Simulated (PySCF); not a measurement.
**TlCl: density, localisation and related maps**

```xyz
2

Tl    0.0000    0.0000   -0.3681
Cl    0.0000    0.0000    2.1579
```

Core potentials replace the inner electrons of Tl.

All numbers below come from PBE0/def2-SVP, non-relativistic Hamiltonian with scalar-relativistic core potentials where named, at a bond length of 2.526 Å in PySCF 2.14.0.

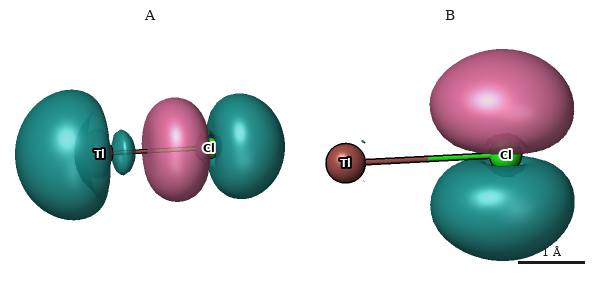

Figure 1. Two frontier orbitals, each drawn at the value that holds 80 % of its norm (teal and pink are the two phases), in no order; of a degenerate pair one member is drawn.

Label each orbital by symmetry, say whether it is occupied, and order them by energy.

Orbital B: π, occupied, −7.55 eV; mainly on Cl (95 %).
Orbital A: σ, occupied, −7.29 eV; shared between the atoms (Tl 35 %, Cl 65 %).

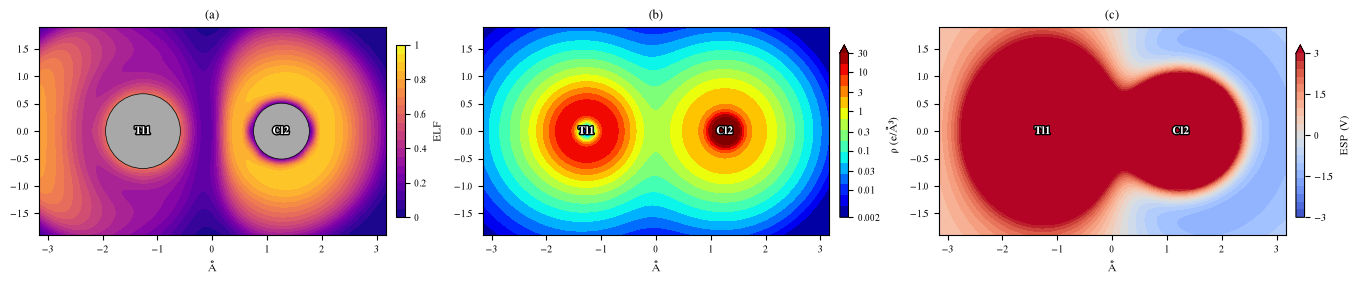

Figure 2. (a) electron localisation function; (b) electron density; (c) molecular electrostatic potential on a plane that holds the molecular axis. Grey discs cover the atomic cores in the ELF map.

What does the map show?

- Atoms in the plane: Tl and Cl.
- Tl–Cl (2.53 Å): ρ is about 0.41 e/Å³ halfway; the ELF peaks at about 0.85 in the valence shell of Cl, 0.8 Å from its nucleus, and drops to about 0.15 between the two atoms.
- The ELF also peaks beside Cl2, away from the bonds: lone-pair regions.
- Outside the dense part of the molecule the potential is most negative (−1.5 V) near Cl2.

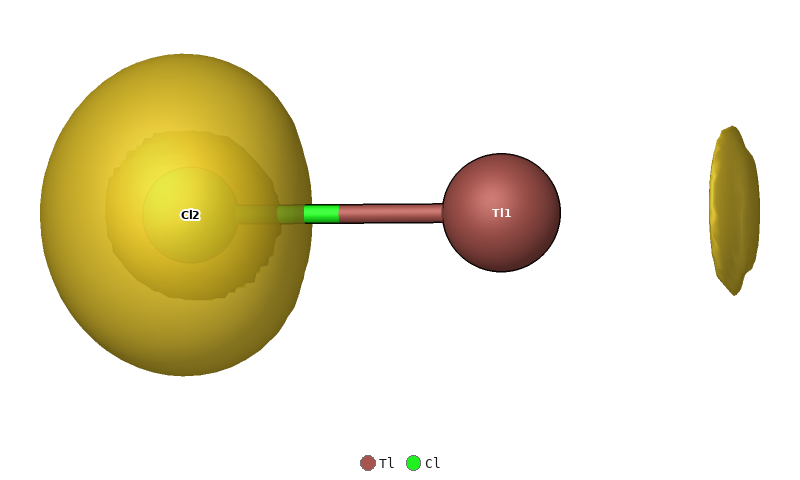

Figure 3. Isosurface of the electron localisation function at 0.75 (yellow), seen from one side. Only the valence region is drawn (cores and ρ < 0.01 e/Å³ removed).

What do the ELF domains correspond to?

At this value the surface marks out one lobe on Tl, pointing away from the bonds (lone pairs) and one region wrapped around Cl (its valence shell).
